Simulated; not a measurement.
**WC: a trial structure relaxed**

The task: take a trial cell of WC to zero force and stress.

Program: an electronic-structure code. Level of theory: DFT PBE, scalar-relativistic, plane waves, PAW. These are calculated values, not measurements.

## (1) The starting structure

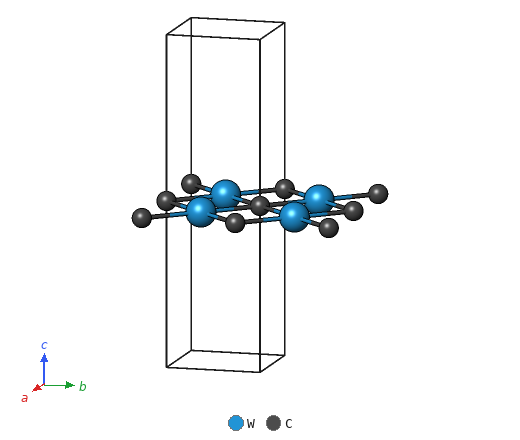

Start, viewed slightly off an axis; tungsten blue, carbon dark grey. 2×2×1 cells are drawn. Atoms on the faces are drawn again on the opposite ones.

As a file:

```xyz
2
Lattice="3.8048 0.0000 0.0000 0.0000 4.0054 0.0000 0.0000 0.0000 14.0000" Properties=species:S:1:pos:R:3 pbc="T T F"
W     1.9024    2.0027    7.0000
C     0.0000    0.0000    7.0000
```

The cell is invented: random sheet by layer group and Wyckoff sites. Lengths come from tabulated atomic sizes and are only a guess.

Only a and b are periodic; c spans vacuum, so the box's volume, pressure and space group aren't properties of the sheet.

## (2) The guess as it stands, on a coarse mesh

The input, input.yaml:

```yaml
crystal:
  lattice:
    - [3.804772, 0.0, 0.0]
    - [0.0, 4.005392, 0.0]
    - [0.0, 0.0, 14.0]
  atoms:
    - { symbol: W, position: [0.5, 0.5, 0.5] }
    - { symbol: C, position: [0.0, 0.0, 0.5] }
  periodic: [true, true, false]
basis:
  ecutwfc: 420
kpoints:
  mp_grid: { grid: [4, 4, 1] }
hamiltonian:
  xc: pbe
scf:
  occupations: { method: gaussian, width: 0.1 }
  lower_state_search: "off"
output:
  forces: true
  stress: true
  eigenvalues: true
```

On the command line:

```console
> dft run input.yaml --threads 1 --pin off --max-ram 2048MiB --backend cpu --events-out ev --progress --plain --runs-dir out
```

The log of the run (excerpt; [...] marks lines left out):

```text
[...]
SCF converged after 10 iterations
Free energy (F): -10625.305793 eV
[...]
E sigma→0 (E₀):  -10625.271214 eV
Entropy (-TS):   -0.069159 eV (-34.579 meV/atom)
Fermi energy:    -5.461501 eV
[...]
--- Forces (eV/Å), atoms counted from 1 ---
  atom   1  W      0.00000000     0.00000000     0.00000000
  atom   2  C      0.00000000     0.00000000     0.00000000
[...]
--- 2D stress c σ (N/m, compression-positive) ---
      -17.485049       0.000000       0.000000
        0.000000     -18.037396       0.000000
        0.000000       0.000000       0.000000
  P = ½ c Tr σ = -17.7612 N/m
--- Band table (eV; the first three rows and the last of 9) ---
  k-point 0: bands = ["-80.4563", "-44.6023", "-44.5916", "-44.4088", "-14.5671", "-6.5856", "-5.9166", "-5.7520", "-5.5081", "-5.1955", "-5.1934", "-5.1901", "-5.0670"]
[...]
```

Run time: 4 s. Hardware: 1 thread of Arm Neoverse V1, shared host; peak memory 0.44 GiB.

The probe gives largest force 0.00 eV/Å, gap on this mesh none (metal). A guess like this is first relaxed loosely on the coarse mesh.

## (3) Rough relaxation on the coarse mesh

Edit input.yaml of step 2 so:

```diff
@@ -22 +22,6 @@
   eigenvalues: true
+relax:
+  adjacent_minimum: "off"
+  f_tol: 0.04
+  max_steps: 70
+  cell: { stress_2d_tol: 0.16 }
```

On the command line:

```console
> dft run input.yaml --threads 1 --pin off --max-ram 2048MiB --backend cpu --events-out ev --progress --plain --runs-dir out
```

The log of the run:

```text
Warning: crystal.periodic: the lattice vector that does not repeat stood 0.000° off the slab's normal, 14.000 Å along it as the deck builds it. The run solves the slab on a vector along the normal, 23.800 Å long, with every atom where it was (on the deck's vector they left 14.00 Å outside them, and the widest stretch free of ions among them is 0.00 Å). A fractional position that the run reports is one of the run's cell, which starts as this one, and not of the deck's: it goes into a deck with that cell's vectors. The slab on that cell runs as it stands in a deck that lists each atom with its symbol and moment, types crystal.periodic and leaves out crystal.checkpoint, crystal.saddle_side, crystal.structure_sha256, crystal.space_group, crystal.setting, crystal.reduce_to_primitive, crystal.supercell, crystal.defects and each atom's wyckoff. Where those keys changed the vectors of the plane, lay the indices of each lattice_plane and lattice_line anew on these rows. Along the normal they count this vector already. An outside_sphere can name other atoms there (type this run's as sites). In the order of the run's atom list the slab is: crystal.lattice: [[3.804772, 0.0, 0.0], [0.0, 4.005392, 0.0], [0.0, 0.0, 23.8]]; position: [0.5, 0.5, 0.29411764705882354]; position: [0.0, 0.0, 0.29411764705882354];
Warning: RAYON_NUM_THREADS=1 ignored (pool sized by the plan → 1); use --threads N
crystal.periodic: the lattice vector that does not repeat stood 0.000° off the slab's normal, 14.000 Å along it as the deck builds it. The run solves the slab on a vector along the normal, 23.800 Å long, with every atom where it was (on the deck's vector they left 14.00 Å outside them, and the widest stretch free of ions among them is 0.00 Å). A fractional position that the run reports is one of the run's cell, which starts as this one, and not of the deck's: it goes into a deck with that cell's vectors. The slab on that cell runs as it stands in a deck that lists each atom with its symbol and moment, types crystal.periodic and leaves out crystal.checkpoint, crystal.saddle_side, crystal.structure_sha256, crystal.space_group, crystal.setting, crystal.reduce_to_primitive, crystal.supercell, crystal.defects and each atom's wyckoff. Where those keys changed the vectors of the plane, lay the indices of each lattice_plane and lattice_line anew on these rows. Along the normal they count this vector already. An outside_sphere can name other atoms there (type this run's as sites). In the order of the run's atom list the slab is: crystal.lattice: [[3.804772, 0.0, 0.0], [0.0, 4.005392, 0.0], [0.0, 0.0, 23.8]]; position: [0.5, 0.5, 0.29411764705882354]; position: [0.0, 0.0, 0.29411764705882354];
Engine: dft, aarch64-unknown-linux-gnu
Pseudopotentials: kind: paw
Pseudopotential: W, paw, valence charge 14, recommended cutoff 420 eV (normal), W.paw
Pseudopotential: C, paw, valence charge 4, recommended cutoff 420 eV (normal), C.paw
Functional definition: PBE
  parameter kappa = 0.804
  parameter beta = 0.06672455060314922
  exchange = pbe_x(kappa = kappa, mu = beta*pi^2/3)
  correlation = pbe_c(beta = beta)
Crystal: 2 atoms, lattice volume = 362.703 Å³
Basis set: ecut = 420 eV, 7115 PW (Γ), exchange–correlation on 54×54×320 points (8 copies of the dense FFT grid, shifted against one another)
Bands: 13, of which v1, the nominal top of the filled ones, is band 9 counted from 1 (8 counted from 0)
Symmetry: 8 space group operations
Space group: Pmmm (ITA 47), of the structure as read, at distance tolerance 7.1e-5 Å
k-points: 9 of 16
Non-local potential: W, projectors of the file, l = 0: 3, l = 1: 2, l = 2: 2, l = 3: 1
Non-local potential: C, projectors of the file, l = 0: 2, l = 1: 2, l = 2: 1
PAW form: soft (Blöchl's): semilocal exchange-correlation on the pseudo side does not see the compensation charge
PAW one-centre angular grid: W, 590 points (default); XC on 64 Gauss nodes
PAW one-centre angular grid: C, 110 points (default); XC on 64 Gauss nodes
Initial density: superposition of atomic densities (neutral atoms: chi_scale 0, normalization atom), corrected by the library's trained network
Initial wavefunctions: pseudopotential atomic-orbital guess
Functional: x = pbe(κ = 0.804, μ = 0.2195149727645171), c = pbe(β = 0.06672455060314922)
SCF iter   1: F=—  HF=-10625.300567 eV  |F-HF|=—  |Δ(HF+E_count)|=         —  Δρ=6.10e-3  dr2=8.24e-2  ethr=1.77e-3  ⟨swp⟩=8.2  Hψ=838  notcnv=0
preconditioner: auto → LDOS  [metal: Δε(μ)=0.020 eV  Ē_g=3.840 eV  σ=0.100 eV  W_gap=0.11  n_scr=20 (ndim 8)  ℏωp=6.2 eV  f_vac=0.783  D(μ)=13.57/eV (n_scr^D=114)  β→1.0]
SCF iter   2: F=—  HF=-10625.351553 eV  |F-HF|=—  |Δ(HF+E_count)|=   5.10e-2  Δρ=1.01e-2  dr2=3.15e-1  ethr=4.58e-4  ⟨swp⟩=3.0  Hψ=318  notcnv=0  recentre
SCF iter   3: F=—  HF=-10625.302809 eV  |F-HF|=—  |Δ(HF+E_count)|=   4.87e-2  Δρ=1.93e-3  dr2=7.50e-3  ethr=4.58e-4  ⟨swp⟩=3.3  Hψ=249  notcnv=0
SCF iter   4: F=—  HF=-10625.305627 eV  |F-HF|=—  |Δ(HF+E_count)|=   2.82e-3  Δρ=6.57e-4  dr2=8.76e-4  ethr=4.17e-5  ⟨swp⟩=2.4  Hψ=174  notcnv=0
SCF iter   5: F=—  HF=-10625.305819 eV  |F-HF|=—  |Δ(HF+E_count)|=   1.92e-4  Δρ=3.05e-4  dr2=2.80e-4  ethr=4.87e-6  ⟨swp⟩=2.4  Hψ=193  notcnv=0
SCF iter   6: F=—  HF=-10625.305774 eV  |F-HF|=—  |Δ(HF+E_count)|=   4.51e-5  Δρ=7.45e-5  dr2=1.82e-5  ethr=1.56e-6  ⟨swp⟩=1.7  Hψ=144  notcnv=0
SCF iter   7: F=—  HF=-10625.305793 eV  |F-HF|=—  |Δ(HF+E_count)|=   1.81e-5  Δρ=1.97e-5  dr2=2.37e-6  ethr=1.01e-7  ⟨swp⟩=3.1  Hψ=220  notcnv=0
SCF iter   8: F=—  HF=-10625.305793 eV  |F-HF|=—  |Δ(HF+E_count)|=   9.41e-7  Δρ=2.17e-5  dr2=2.19e-6  ethr=1.32e-8  ⟨swp⟩=2.7  Hψ=179  notcnv=0
SCF iter   9: F=—  HF=-10625.305793 eV  |F-HF|=—  |Δ(HF+E_count)|=   7.55e-8  Δρ=7.13e-6  dr2=3.36e-7  ethr=1.22e-8  ⟨swp⟩=1.1  Hψ=120  notcnv=0
SCF iter  10: F=-10625.305793 eV  HF=-10625.305793 eV  |F-HF|=1.92e-9  |Δ(HF+E_count)|=   6.58e-9  Δρ=1.58e-6  dr2=1.28e-8  ethr=5.56e-10  ⟨swp⟩=7.2  Hψ=557  notcnv=0
SCF 1 converged in 10 iterations: F = -10625.305793 eV  dr2 = 1.28e-8
relax step   1: F+E_penalty+E_count = -10625.30579338 eV  Δ(F+E_penalty+E_count) = +0.000e0 eV  max|allowed force component| = 3.944e-31 eV/Å  Δτ_max = 0.0000 Å  P = -17.761 N/m  Ω = 362.703 Å³  fix = [c, alpha, beta]  reactions: c +0.000 N/m  (10 SCF iters, dr2 threshold 1.00e-7 eV, accepted)
Crystal: 2 atoms, lattice volume = 328.682 Å³
Basis set: ecut = 420 eV, 6407 PW (Γ), exchange–correlation on 54×54×320 points (8 copies of the dense FFT grid, shifted against one another)
Initial density: handed on by an earlier stage of this run
Initial wavefunctions: those handed on with the density
SCF iter   1: F=—  HF=-10627.057146 eV  |F-HF|=—  |Δ(HF+E_count)|=         —  Δρ=9.19e-3  dr2=6.06e-1  ethr=3.10e-3  ⟨swp⟩=8.9  Hψ=848  notcnv=0
preconditioner: auto → LDOS  [metal: Δε(μ)=0.009 eV  Ē_g=4.386 eV  σ=0.100 eV  W_gap=0.05  n_scr=18 (ndim 8)  ℏωp=6.5 eV  f_vac=0.784  D(μ)=12.31/eV (n_scr^D=106)  β→1.0]
SCF iter   2: F=—  HF=-10627.006567 eV  |F-HF|=—  |Δ(HF+E_count)|=   5.06e-2  Δρ=4.55e-3  dr2=4.64e-2  ethr=3.10e-3  ⟨swp⟩=1.8  Hψ=198  notcnv=0
SCF iter   3: F=—  HF=-10627.007943 eV  |F-HF|=—  |Δ(HF+E_count)|=   1.38e-3  Δρ=2.05e-3  dr2=1.06e-2  ethr=2.58e-4  ⟨swp⟩=2.0  Hψ=169  notcnv=0
SCF iter   4: F=—  HF=-10627.008140 eV  |F-HF|=—  |Δ(HF+E_count)|=   1.97e-4  Δρ=1.20e-3  dr2=4.42e-3  ethr=5.88e-5  ⟨swp⟩=2.2  Hψ=157  notcnv=0
SCF iter   5: F=—  HF=-10627.008068 eV  |F-HF|=—  |Δ(HF+E_count)|=   7.24e-5  Δρ=4.98e-4  dr2=1.10e-3  ethr=2.45e-5  ⟨swp⟩=1.3  Hψ=120  notcnv=0
SCF iter   6: F=—  HF=-10627.008046 eV  |F-HF|=—  |Δ(HF+E_count)|=   2.17e-5  Δρ=1.89e-4  dr2=1.58e-4  ethr=6.13e-6  ⟨swp⟩=2.0  Hψ=149  notcnv=0
SCF iter   7: F=—  HF=-10627.008037 eV  |F-HF|=—  |Δ(HF+E_count)|=   8.75e-6  Δρ=7.29e-5  dr2=1.48e-5  ethr=8.80e-7  ⟨swp⟩=2.3  Hψ=171  notcnv=0
SCF iter   8: F=—  HF=-10627.008043 eV  |F-HF|=—  |Δ(HF+E_count)|=   5.32e-6  Δρ=4.04e-5  dr2=4.04e-6  ethr=8.20e-8  ⟨swp⟩=2.6  Hψ=197  notcnv=0
SCF iter   9: F=—  HF=-10627.008042 eV  |F-HF|=—  |Δ(HF+E_count)|=   2.84e-7  Δρ=1.94e-5  dr2=8.54e-7  ethr=2.24e-8  ⟨swp⟩=2.0  Hψ=142  notcnv=0
SCF iter  10: F=-10627.008043 eV  HF=-10627.008043 eV  |F-HF|=9.12e-9  |Δ(HF+E_count)|=   6.56e-8  Δρ=2.99e-6  dr2=4.98e-8  ethr=1.11e-9  ⟨swp⟩=8.7  Hψ=654  notcnv=0
SCF 2 converged in 10 iterations: F = -10627.008043 eV  dr2 = 4.98e-8
relax step   2: F+E_penalty+E_count = -10627.00804252 eV  Δ(F+E_penalty+E_count) = -1.702e0 eV  max|allowed force component| = 0.000e0 eV/Å  Δτ_max = 0.0000 Å  P = -20.272 N/m  Ω = 328.682 Å³  energy of the carried Pulay correction = +3.407e-3 eV  fix = [c, alpha, beta]  reactions: c +0.000 N/m  (10 SCF iters, dr2 threshold 2.00e-7 eV, accepted)
Crystal: 2 atoms, lattice volume = 296.294 Å³
Basis set: ecut = 420 eV, 5749 PW (Γ), exchange–correlation on 54×54×320 points (8 copies of the dense FFT grid, shifted against one another)
SCF iter   1: F=—  HF=-10628.869395 eV  |F-HF|=—  |Δ(HF+E_count)|=         —  Δρ=1.02e-2  dr2=6.14e-1  ethr=3.10e-3  ⟨swp⟩=9.1  Hψ=864  notcnv=0
preconditioner: auto → LDOS  [metal: Δε(μ)=0.003 eV  Ē_g=5.027 eV  σ=0.100 eV  W_gap=0.02  n_scr=12 (ndim 8)  ℏωp=6.8 eV  f_vac=0.784  D(μ)=11.21/eV (n_scr^D=98)  β→1.0]
SCF iter   2: F=—  HF=-10628.819597 eV  |F-HF|=—  |Δ(HF+E_count)|=   4.98e-2  Δρ=5.80e-3  dr2=7.88e-2  ethr=3.10e-3  ⟨swp⟩=1.9  Hψ=224  notcnv=0
SCF iter   3: F=—  HF=-10628.815258 eV  |F-HF|=—  |Δ(HF+E_count)|=   4.34e-3  Δρ=2.38e-3  dr2=1.31e-2  ethr=4.38e-4  ⟨swp⟩=1.8  Hψ=163  notcnv=0
SCF iter   4: F=—  HF=-10628.814536 eV  |F-HF|=—  |Δ(HF+E_count)|=   7.21e-4  Δρ=6.86e-4  dr2=8.35e-4  ethr=7.29e-5  ⟨swp⟩=2.1  Hψ=168  notcnv=0
SCF iter   5: F=—  HF=-10628.814949 eV  |F-HF|=—  |Δ(HF+E_count)|=   4.13e-4  Δρ=3.08e-4  dr2=4.80e-4  ethr=4.64e-6  ⟨swp⟩=2.7  Hψ=191  notcnv=0
SCF iter   6: F=—  HF=-10628.814918 eV  |F-HF|=—  |Δ(HF+E_count)|=   3.07e-5  Δρ=1.31e-4  dr2=6.14e-5  ethr=2.67e-6  ⟨swp⟩=1.6  Hψ=128  notcnv=0
SCF iter   7: F=—  HF=-10628.814895 eV  |F-HF|=—  |Δ(HF+E_count)|=   2.37e-5  Δρ=4.96e-5  dr2=8.35e-6  ethr=3.41e-7  ⟨swp⟩=2.1  Hψ=163  notcnv=0
SCF iter   8: F=—  HF=-10628.814896 eV  |F-HF|=—  |Δ(HF+E_count)|=   1.38e-6  Δρ=1.38e-5  dr2=7.25e-7  ethr=4.64e-8  ⟨swp⟩=2.7  Hψ=186  notcnv=0
SCF iter   9: F=-10628.814896 eV  HF=-10628.814896 eV  |F-HF|=2.83e-8  |Δ(HF+E_count)|=   1.05e-8  Δρ=4.29e-6  dr2=6.51e-8  ethr=1.11e-9  ⟨swp⟩=9.3  Hψ=663  notcnv=0
SCF 3 converged in 9 iterations: F = -10628.814896 eV  dr2 = 6.51e-8
relax step   3: F+E_penalty+E_count = -10628.81489605 eV  Δ(F+E_penalty+E_count) = -1.807e0 eV  max|allowed force component| = 0.000e0 eV/Å  Δτ_max = 0.0000 Å  P = -21.978 N/m  Ω = 296.294 Å³  energy of the carried Pulay correction = +6.978e-3 eV  fix = [c, alpha, beta]  reactions: c +0.000 N/m  (9 SCF iters, dr2 threshold 2.00e-7 eV, accepted)
[... 15 lines left out ...]
relax step   4: F+E_penalty+E_count = -10630.59168577 eV  Δ(F+E_penalty+E_count) = -1.777e0 eV  max|allowed force component| = 1.972e-31 eV/Å  Δτ_max = 0.0000 Å  P = -21.644 N/m  Ω = 265.647 Å³  energy of the carried Pulay correction = +1.070e-2 eV  fix = [c, alpha, beta]  reactions: c +0.000 N/m  (11 SCF iters, dr2 threshold 2.00e-7 eV, accepted)
[... 15 lines left out ...]
relax step   5: F+E_penalty+E_count = -10632.06434644 eV  Δ(F+E_penalty+E_count) = -1.473e0 eV  max|allowed force component| = 2.524e-29 eV/Å  Δτ_max = 0.0000 Å  P = -17.472 N/m  Ω = 237.713 Å³  energy of the carried Pulay correction = +1.442e-2 eV  fix = [c, alpha, beta]  reactions: c +0.000 N/m  (11 SCF iters, dr2 threshold 2.00e-7 eV, accepted)
[... 15 lines left out ...]
relax step   6: F+E_penalty+E_count = -10632.96883895 eV  Δ(F+E_penalty+E_count) = -9.045e-1 eV  max|allowed force component| = 7.889e-31 eV/Å  Δτ_max = 0.0000 Å  P = -5.409 N/m  Ω = 210.012 Å³  energy of the carried Pulay correction = +1.847e-2 eV  fix = [c, alpha, beta]  reactions: c +0.000 N/m  (11 SCF iters, dr2 threshold 2.00e-7 eV, accepted)
[... 15 lines left out ...]
relax step   7: F+E_penalty+E_count = -10633.03333573 eV  Δ(F+E_penalty+E_count) = -6.450e-2 eV  max|allowed force component| = 4.252e-24 eV/Å  Δτ_max = 0.0000 Å  P = +0.142 N/m  Ω = 202.510 Å³  energy of the carried Pulay correction = +1.964e-2 eV  fix = [c, alpha, beta]  reactions: c +0.000 N/m  (9 SCF iters, dr2 threshold 2.00e-7 eV, accepted)
[... 11 lines left out ...]
relax step   8: F+E_penalty+E_count = -10633.03638851 eV  Δ(F+E_penalty+E_count) = -3.053e-3 eV  max|allowed force component| = 7.889e-31 eV/Å  Δτ_max = 0.0000 Å  P = +0.020 N/m  Ω = 202.576 Å³  energy of the carried Pulay correction = +1.964e-2 eV  fix = [c, alpha, beta]  reactions: c +0.000 N/m  (6 SCF iters, dr2 threshold 2.00e-7 eV, accepted)
Basis set: ecut = 420 eV, 3907 PW (Γ), exchange–correlation on 40×40×320 points (8 copies of the dense FFT grid, shifted against one another)
Initial wavefunctions: pseudopotential atomic-orbital guess (no wavefunctions were taken with the density)
iter 1 solved again at ethr=4.48e-7 eV; its pass at ethr=3.10e-3 eV (dr2=8.07e-5 eV) is discarded
SCF iter   1: F=—  HF=-10633.031863 eV  |F-HF|=—  |Δ(HF+E_count)|=         —  Δρ=2.42e-4  dr2=2.57e-5  ethr=4.48e-7  ⟨swp⟩=5.7  Hψ=1544  notcnv=0
preconditioner: auto → LDOS  [insulator: Δε(μ)=0.119 eV  Ē_g=7.983 eV  σ=0.100 eV  W_gap=0.59  n_scr=12 (ndim 8)  ℏωp=8.3 eV  f_vac=0.790  D(μ)=6.52/eV (n_scr^D=54)  ε∞_Penn≈2.1  β→1.0]
SCF iter   2: F=—  HF=-10633.031881 eV  |F-HF|=—  |Δ(HF+E_count)|=   1.75e-5  Δρ=2.85e-5  dr2=1.01e-6  ethr=1.43e-7  ⟨swp⟩=3.1  Hψ=236  notcnv=0
SCF iter   3: F=—  HF=-10633.031884 eV  |F-HF|=—  |Δ(HF+E_count)|=   2.66e-6  Δρ=1.15e-5  dr2=3.70e-7  ethr=5.59e-9  ⟨swp⟩=3.9  Hψ=246  notcnv=0
SCF iter   4: F=—  HF=-10633.031884 eV  |F-HF|=—  |Δ(HF+E_count)|=  2.98e-10  Δρ=6.39e-6  dr2=1.04e-7  ethr=2.06e-9  ⟨swp⟩=1.4  Hψ=134  notcnv=0
SCF iter   5: F=—  HF=-10633.031884 eV  |F-HF|=—  |Δ(HF+E_count)|=   1.45e-8  Δρ=2.13e-6  dr2=1.07e-8  ethr=5.78e-10  ⟨swp⟩=1.9  Hψ=155  notcnv=0
SCF iter   6: F=—  HF=-10633.031884 eV  |F-HF|=—  |Δ(HF+E_count)|=   1.45e-8  Δρ=5.67e-7  dr2=4.99e-10  ethr=5.94e-11  ⟨swp⟩=3.4  Hψ=221  notcnv=0
SCF iter   7: F=-10633.031884 eV  HF=-10633.031884 eV  |F-HF|=7.97e-10  |Δ(HF+E_count)|=   1.81e-9  Δρ=1.34e-7  dr2=5.05e-11  ethr=1.14e-12  ⟨swp⟩=11.4  Hψ=764  notcnv=0
SCF 9 converged in 7 iterations: F = -10633.031884 eV  dr2 = 5.05e-11
relax step   9: F+E_penalty+E_count = -10633.03188360 eV  Δ(F+E_penalty+E_count) = +4.505e-3 eV  max|allowed force component| = 3.155e-30 eV/Å  Δτ_max = 0.0000 Å  P = -0.032 N/m  Ω = 202.576 Å³  fix = [c, alpha, beta]  reactions: c +0.000 N/m  stress off target by 7.16e-2 N/m on what of the cell is left free  SCF on the basis re-selected at this cell (its energy is not comparable with the rows above)  (7 SCF iters)
basis re-selected at this cell: Δ(F+E_penalty+E_count) = +4.505e-3 eV, ΔP = -0.053 N/m vs the last step (what re-selecting the basis moved, of the pressure what is left beyond the Pulay correction that the steps carried, after the strain that the cell walked since its last selection, with what the two solves' SCF thresholds leave and, on support functions, any second-order correction that the steps lacked; it is no measure of the basis error at this ecutwfc). The dense FFT grid was sized anew with the basis: this SCF ran on 20×20×160 points, the steps before it on 27×27×160, so part of this shift can come from that change (see relax.cell in the input reference). This SCF's stress stands 7.16e-2 N/m from its target on what of the cell is left free (relax.cell.stress_2d_tol is 1.60e-1 N/m) and its largest allowed force component is 3.16e-30 eV/Å (relax.f_tol is 4.00e-2 eV/Å): within both
SCF converged after 7 iterations
Free energy (F): -10633.031884 eV
Harris-Foulkes:  -10633.031884 eV  (|F-HF|=7.97e-10)
Internal energy: -10632.999182 eV  (E = F + TS)
E sigma→0 (E₀):  -10633.015533 eV
Entropy (-TS):   -0.032702 eV (-16.351 meV/atom)
Fermi energy:    -5.140975 eV
--- Per-component energies (eV) ---
  E_band       = -519.489677
  E_kinetic    = 536.006349
  E_local      = -19306.612845  (includes V_loc(G=0)·N_el)
  E_nonlocal   = 27.929391
  E_hartree    = 9324.643227
  E_xc         = -312.412660
  E_vxc        = -294.740643  (∫ρ·V_xc dr)
  E_paw        = -8661.435240  (= ΣΔE_a)
  E_vpaw       = -131.357634  (= ΣTr[D̂ρ^β])
  E_aug_tail   = -0.000046  (compensation charges beyond the density's cutoff)
  E_ewald      = 7758.882642
  E_smearing   = -0.032702  (= −TS)
  E_closure    = -0.000000  (closes the sum)
  Σ components = -10633.031884   (vs F -10633.031884, Δ=0.00e0)
--- Forces (eV/Å), atoms counted from 1 ---
  atom   1  W     -0.00000000     0.00000000     0.00000000
  atom   2  C      0.00000000     0.00000000     0.00000000
  max |Σ_I F_I| component: 6.31e-30 eV/Å
--- 2D stress c σ (N/m, compression-positive) ---
       -0.071590       0.000000       0.000000
        0.000000       0.006740       0.000000
        0.000000       0.000000       0.000000
  P = ½ c Tr σ = -0.0324 N/m
--- Band table (eV; the first three rows and the last of 9) ---
  k-point 0: bands = ["-79.2796", "-43.4414", "-43.4264", "-43.4205", "-18.3331", "-8.8946", "-7.8908", "-6.3179", "-5.0713", "-5.0596", "-3.5878", "-3.5714", "-3.5290"]
  k-point 1: bands = ["-79.2650", "-43.7167", "-43.4137", "-43.3870", "-16.9805", "-10.0303", "-8.9260", "-8.8492", "-5.7394", "-4.3797", "-3.3394", "-2.5693", "0.0686"]
  k-point 2: bands = ["-79.2504", "-44.0001", "-43.3858", "-43.3472", "-14.4878", "-12.8568", "-10.5372", "-9.6342", "-4.9550", "-3.0714", "-1.3098", "-0.3500", "0.2397"]
  k-point 8: bands = ["-79.2215", "-43.9108", "-43.9094", "-43.3366", "-17.0854", "-7.4611", "-7.4473", "-6.4517", "-6.4425", "-5.4709", "-4.0386", "-0.5749", "2.6822"]
--- Relaxed structure (8 steps of the walk, 8 accepted, 1 SCFs on fresh bases) ---
  F+E_penalty+E_count = -10633.03188360 eV   max|allowed force component| = 3.155e-30 eV/Å   (the final SCF, on the basis selected at the relaxed cell)
  cell:  # Å, volume = 202.5760 Å³
    - [2.9194136656788636, 0.0, 0.0]
    - [0.0, 2.9155154751886982, 0.0]
    - [0.0, 0.0, 23.8]
  atoms:
    - { symbol: W, position: [0.5, 0.5, 0.29411764705882354] }
    - { symbol: C, position: [-2.4716211133225064e-38, 0.0, 0.29411764705882354] }
```

Run time: 39 s. Hardware: 1 thread of Arm Neoverse V1, shared host; peak memory 0.46 GiB.

The steps of the relaxation:

```csv
step,energy from step 1 (eV/cell),largest force component (eV/Å),area (Å²)
1,0.0000,0.0000,15.240
2,-1.7023,0.0000,13.810
3,-3.5091,0.0000,12.449
4,-5.2859,0.0000,11.162
5,-6.7586,0.0000,9.988
6,-7.6630,0.0000,8.824
7,-7.7275,0.0000,8.509
8,-7.7306,0.0000,8.512
9,-7.7261,0.0000,8.512
```

Step 1 is the start. The plane-wave basis is chosen anew at step 9, where the geometry repeats and the energy can jump. The program itself set the box along c to 23.8 Å, to cut off the images.

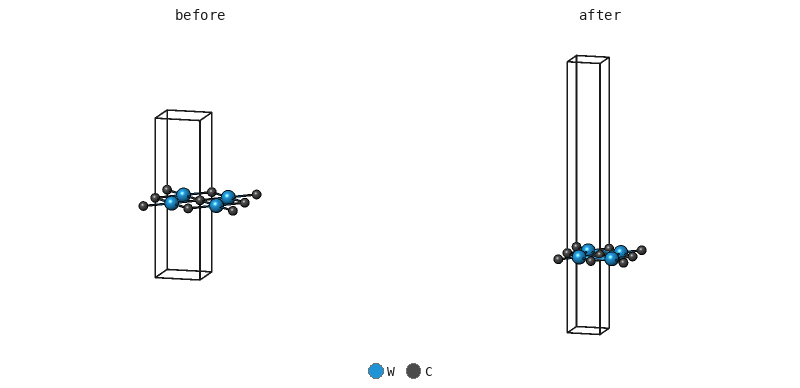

The sheet before (left) and after (right) the relaxation, at one scale.

```csv
,before,after
a (Å),3.805,2.919
b (Å),4.005,2.916
γ (°),90.0,90.0
area (Å²/atom),7.62,4.26
thickness between outermost nuclei (Å),0.00,0.00
shortest distance (Å),2.762,2.063
layer group,pmmm (No. 37),p4/mmm (No. 61)
```

[end of part 1 of 2]
